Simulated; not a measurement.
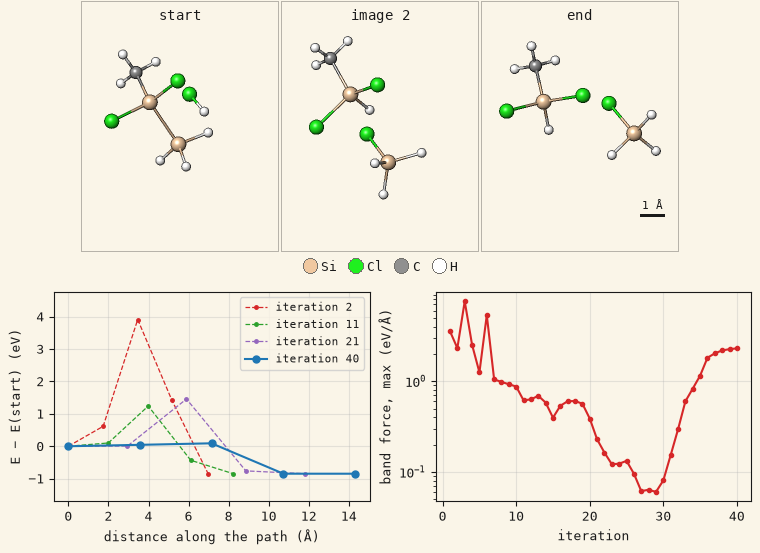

A nudged-elastic-band calculation for CH7Cl3Si2. Images are numbered from 0 (start) to 4 (end). The plot follows the band through its iterations. A ball-and-stick model, seen from a free direction.

Level of theory: RKS r2SCAN-D4/def2-SVPD. Settings: 3 movable images; climbing image.

Judge this run.

The result isn't final. The band hadn't converged when the run stopped after 40 iterations. The largest component of the band force went from 3.5 to 2.3 eV/Å. The barrier read from it is provisional: over the last two iterations the highest image moved from 0.54 eV to 0.09 eV. The largest force component is 0.55 eV/Å at the start and 0.53 eV/Å at the end; unless such forces sit on atoms held in place, that end is no minimum, and the barrier measured from it can be far off. The first iteration put the highest image at 4.90 eV. The energy climbs by 0.09 eV to image 2 and then falls by 0.94 eV, so the end point sits at −0.85 eV.

The run took about 300 s of wall time on a shared GPU.

Hardware used: one NVIDIA H100 GPU, with 4 threads of AMD EPYC 7R13. The host and GPU were shared with other jobs. The program was a development build.
